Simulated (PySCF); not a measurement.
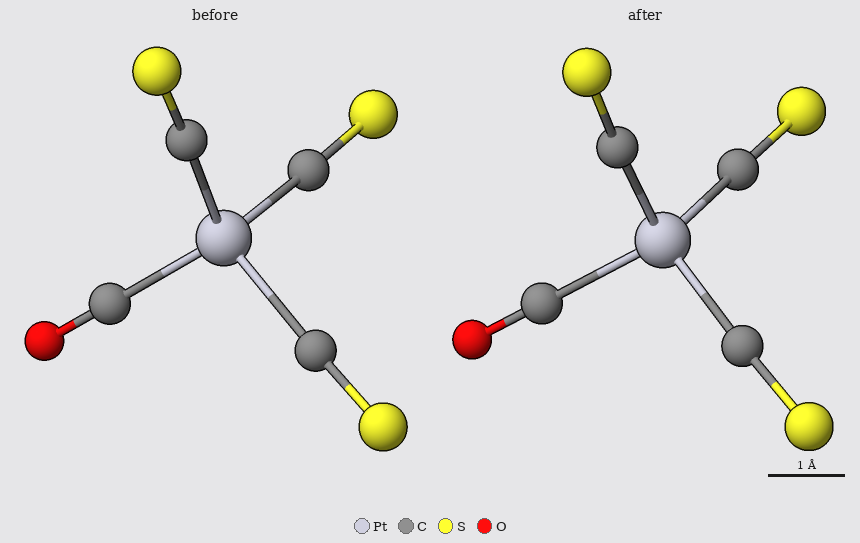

The structure of PtC$_{4}$S$_{3}$O before (left) and after (right) a relaxation, at one scale.

Style: ball-and-stick. Shown from a free direction.

The start comes from GFN2-xTB. Its atoms were then displaced at random by about 0.03 Å.

All numbers below come from PBE0-D3(BJ)/def2-SVP geometry optimisation, gas phase (PySCF 2.14.0, density-fitted response routines). 

**Summarise the run.**

The largest moves after the best rigid fit, 0.13 Å, are those of Pt and C atoms. By element the largest moves are C 0.13 Å, Pt 0.13 Å, O 0.08 Å, S 0.06 Å. Near-neighbour distances that change, for instance: C–Pt 2.109 → 1.934 Å, C–Pt 2.039 → 1.933 Å, C–S 1.444 → 1.545 Å, C–Pt 1.910 → 2.001 Å. Among the angles between lasting bonds that change: C–Pt–C 105.6° → 111.3°, C–Pt–C 113.2° → 108.2°, Pt–C–O 174.7° → 178.7°. After 12 geometry steps the energy has fallen by 16.2 kcal/mol.

Time and hardware: the PBE0-D3(BJ)/def2-SVP geometry optimisation behind this (9 atoms in its input) took 11 min of wall time on one thread of Intel Xeon at 2.5 GHz, with a peak memory of 0.63 GiB. The host was shared with other jobs, which can slow a run.
